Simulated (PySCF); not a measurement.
# C₂H₃F₃NSi (charge −1): geometry relaxation

The run: geometry relaxation of C₂H₃F₃NSi, charge −1. Method and program: B3LYP-D3(BJ)/def2-SVP geometry optimisation from the GFN2-xTB point and Hessian, gas phase (PySCF 2.14.0).

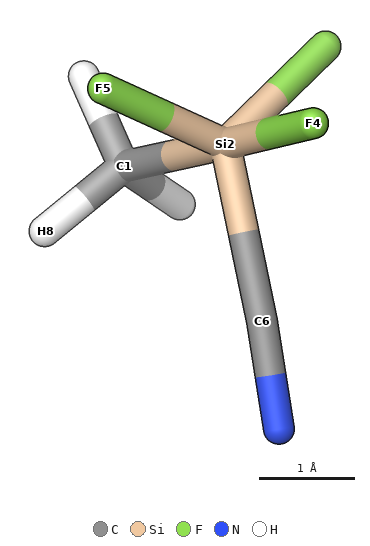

*The structure as given in the input (stick view, seen at a tilt; atoms are numbered from 1 in the order of the input).*

Bond lengths as drawn: C–H 1.09 Å, C–N 1.15 Å, C–Si 1.90 to 1.95 Å and F–Si 1.66 to 1.69 Å.

**The input**
```
{"job": {"xc": "B3LYP", "basis": "def2-SVP", "kind": "refine"}, "charge": -1, "multiplicity": 1}
C     -1.145151    -0.537810    -0.138188
Si     0.333844     0.690879     0.178598
F     -0.156075     1.712579    -1.028856
F      1.602086     1.767888     0.453515
F     -0.117227     0.954899     1.749424
C      1.602151    -0.673997    -0.203717
N      2.292470    -1.558742    -0.449836
H     -1.111092    -1.396270     0.531310
H     -2.105660    -0.047284     0.015408
H     -1.139860    -0.923951    -1.156629
```

The first line tells a small driver script what to run in PySCF; the rest is the geometry in Å.

Machine: 1 CPU thread, shared host.

Command:
```bash
OMP_NUM_THREADS=1 python <driver script> task.json out
```

**Output**
```
step      E/eV     max force
  0    -19636.36317   1.8949
  1    -19636.43566   0.6041
  2    -19636.43991   0.1074
  3    -19636.44387   0.2326
  4    -19636.44319   0.0640
  5    -19636.44443   0.1438
  6    -19636.44472   0.0644
  7    -19636.44484   0.0099
```

**Trajectory as extended XYZ (Å, eV, eV/Å), 8 frames, from step=0 to step=7**
```
10
Properties=species:S:1:pos:R:3:forces:R:3 step=0 energy=-19636.36317
C    -1.1452   -0.5378   -0.1382    0.4370   0.4590   0.1200
Si    0.3338    0.6909    0.1786   -0.2250   0.3330   0.0970
F    -0.1561    1.7126   -1.0289   -0.4410   0.0470  -0.4760
F     1.6021    1.7679    0.4535    0.5390  -0.1390  -0.0460
F    -0.1172    0.9549    1.7494   -0.4230  -0.1950   0.4420
C     1.6022   -0.6740   -0.2037   -0.7550   1.1880   0.3260
N     2.2925   -1.5587   -0.4498    1.1540  -1.4480  -0.4030
H    -1.1111   -1.3963    0.5313    0.0910  -0.3950   0.3560
H    -2.1057   -0.0473    0.0154   -0.4510   0.3060   0.0930
H    -1.1399   -0.9240   -1.1566    0.0760  -0.1570  -0.5090
10
Properties=species:S:1:pos:R:3:forces:R:3 step=1 energy=-19636.43566
C    -1.1345   -0.5348   -0.1369    0.1020   0.1350   0.0320
Si    0.3266    0.6985    0.1822   -0.2320   0.2150   0.0530
F    -0.2276    1.7520   -0.9850    0.0060  -0.0080  -0.0870
F     1.6689    1.6959    0.4348   -0.0240  -0.0680  -0.0210
F    -0.1888    1.0089    1.7364    0.0040  -0.0600   0.0860
C     1.6079   -0.6898   -0.2107   -0.2090   0.2940   0.0820
N     2.3205   -1.5699   -0.4592    0.3780  -0.4530  -0.1300
H    -1.0953   -1.3973    0.5445    0.0530  -0.1250   0.1130
H    -2.1083   -0.0442    0.0076   -0.1260   0.1170   0.0320
H    -1.1140   -0.9311   -1.1627    0.0480  -0.0480  -0.1620
10
Properties=species:S:1:pos:R:3:forces:R:3 step=2 energy=-19636.43991
C    -1.1458   -0.5179   -0.1338   -0.0310  -0.0390  -0.0200
Si    0.3152    0.7030    0.1838   -0.0600  -0.0830   0.0050
F    -0.2159    1.7232   -1.0325    0.0020   0.0000   0.0860
F     1.6373    1.7150    0.4332    0.0370   0.0830   0.0170
F    -0.1456    0.9279    1.7762   -0.0230   0.0600  -0.0860
C     1.6121   -0.6839   -0.2114    0.0310  -0.0560  -0.0240
N     2.3405   -1.5564   -0.4615    0.0270  -0.0230  -0.0060
H    -1.1181   -1.3671    0.5721    0.0140   0.0080   0.0060
H    -2.1237   -0.0165   -0.0203    0.0030   0.0180   0.0110
H    -1.1004   -0.9391   -1.1548    0.0010   0.0330   0.0110
10
Properties=species:S:1:pos:R:3:forces:R:3 step=3 energy=-19636.44387
C    -1.1426   -0.5238   -0.1337   -0.0370  -0.0600   0.0080
Si    0.3118    0.7006    0.1822    0.0410   0.0050  -0.0120
F    -0.2155    1.7326   -1.0191   -0.0230   0.0130  -0.0130
F     1.6530    1.6923    0.4325    0.0020   0.0020   0.0210
F    -0.1932    0.9970    1.7462    0.0120  -0.0090  -0.0050
C     1.6133   -0.7016   -0.2076    0.1420  -0.1640  -0.0400
N     2.3511   -1.5721   -0.4482   -0.1530   0.1690   0.0460
H    -1.0746   -1.4049    0.5321   -0.0170   0.0530  -0.0290
H    -2.1197   -0.0369    0.0417    0.0330  -0.0150  -0.0090
H    -1.1281   -0.8950   -1.1751    0.0000   0.0060   0.0330
10
Properties=species:S:1:pos:R:3:forces:R:3 step=4 energy=-19636.44319
C    -1.1382   -0.5281   -0.1341   -0.0290  -0.0090  -0.0390
Si    0.3146    0.7005    0.1851   -0.0020   0.0520  -0.0070
F    -0.2411    1.7574   -0.9830    0.0310  -0.0300  -0.0070
F     1.6573    1.6915    0.4369   -0.0130  -0.0210  -0.0240
F    -0.1826    0.9841    1.7516   -0.0070  -0.0140   0.0470
C     1.6141   -0.6983   -0.2242    0.0000   0.0010   0.0000
N     2.3397   -1.5723   -0.4803   -0.0080   0.0120   0.0020
H    -1.1131   -1.3677    0.5843    0.0020   0.0110  -0.0310
H    -2.1152   -0.0195   -0.0337    0.0410  -0.0280   0.0040
H    -1.0801   -0.9594   -1.1515   -0.0170   0.0280   0.0550
10
Properties=species:S:1:pos:R:3:forces:R:3 step=5 energy=-19636.44443
C    -1.1419   -0.5250   -0.1354    0.0440   0.0420   0.0090
Si    0.3164    0.7006    0.1808   -0.0360  -0.0060   0.0140
F    -0.2233    1.7338   -1.0158    0.0050   0.0050   0.0040
F     1.6475    1.7048    0.4338    0.0120  -0.0020  -0.0100
F    -0.1770    0.9726    1.7527   -0.0050   0.0080   0.0050
C     1.6176   -0.6951   -0.2092   -0.0910   0.0910   0.0190
N     2.3424   -1.5712   -0.4534    0.0950  -0.1040  -0.0290
H    -1.0938   -1.3890    0.5482    0.0090  -0.0430   0.0370
H    -2.1145   -0.0268    0.0155   -0.0400   0.0280   0.0070
H    -1.1181   -0.9166   -1.1661    0.0060  -0.0190  -0.0550
10
Properties=species:S:1:pos:R:3:forces:R:3 step=6 energy=-19636.44472
C    -1.1414   -0.5249   -0.1345   -0.0110  -0.0070   0.0060
Si    0.3129    0.7016    0.1829    0.0240  -0.0130  -0.0070
F    -0.2220    1.7375   -1.0125   -0.0100   0.0070   0.0000
F     1.6526    1.6956    0.4328   -0.0050   0.0030   0.0100
F    -0.1848    0.9861    1.7514    0.0050  -0.0010  -0.0120
C     1.6129   -0.6988   -0.2113    0.0440  -0.0460  -0.0100
N     2.3453   -1.5710   -0.4554   -0.0440   0.0450   0.0120
H    -1.0872   -1.3928    0.5470   -0.0040   0.0090  -0.0040
H    -2.1178   -0.0312    0.0187    0.0000   0.0000  -0.0010
H    -1.1149   -0.9140   -1.1681    0.0010   0.0030   0.0040
10
Properties=species:S:1:pos:R:3:forces:R:3 step=7 energy=-19636.44484
C    -1.1415   -0.5250   -0.1353    0.0010  -0.0010  -0.0010
Si    0.3141    0.7009    0.1817   -0.0020   0.0020   0.0030
F    -0.2273    1.7404   -1.0084    0.0030  -0.0020   0.0020
F     1.6518    1.6974    0.4311    0.0030   0.0000  -0.0020
F    -0.1809    0.9815    1.7513    0.0000  -0.0010   0.0030
C     1.6149   -0.6987   -0.2107    0.0040  -0.0070  -0.0050
N     2.3456   -1.5718   -0.4547   -0.0070   0.0070   0.0010
H    -1.0913   -1.3896    0.5502    0.0000   0.0000   0.0000
H    -2.1170   -0.0283    0.0129   -0.0010   0.0020   0.0000
H    -1.1130   -0.9185   -1.1670   -0.0010   0.0000  -0.0020
```

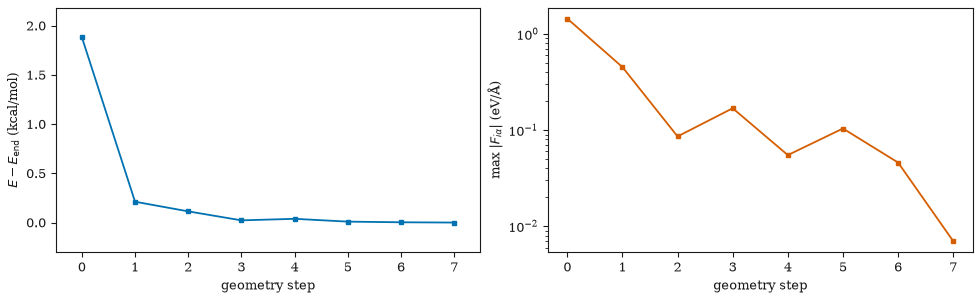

*Progress of the relaxation, step by step (steps are counted from 0).*

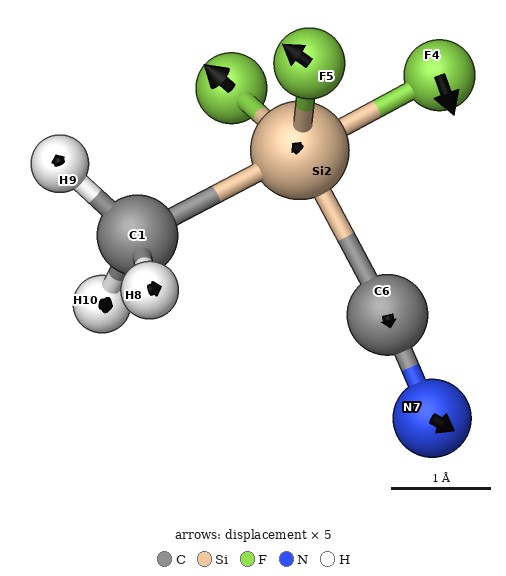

*The starting structure with the displacements as black arrows, magnified 5 times (ball-and-stick view, seen at a tilt). The two geometries are laid on each other by the best rigid fit.*

After 7 geometry steps the energy has fallen by 1.88 kcal/mol. The largest force component goes from 1.4 to 0.007 eV/Å. The largest move after the best rigid fit is that of F4, 0.089 Å. Largest moves by element: F 0.089 Å, N 0.055 Å, H 0.029 Å, C 0.029 Å, Si 0.022 Å. Among the contacts that change: Si2–C6 1.902 → 1.951 Å, C1–Si2 1.949 → 1.929 Å, C6–N7 1.149 → 1.164 Å, C1–H10 1.089 → 1.105 Å. Among the angles that change: F4–Si2–C6 89.4° → 85.7°, C1–Si2–F4 179.4° → 176.5°, F3–Si2–F5 120.9° → 118.0°. (Atoms are counted from 1 in the order of the input.)

**Summary**

```tsv
quantity	value
outcome	converged
total energy	−721.626044 hartree
wall time	70 s
peak memory	0.57 GiB
```

Hardware: one thread of Intel Xeon Platinum 8488C. The machine was shared with other jobs.
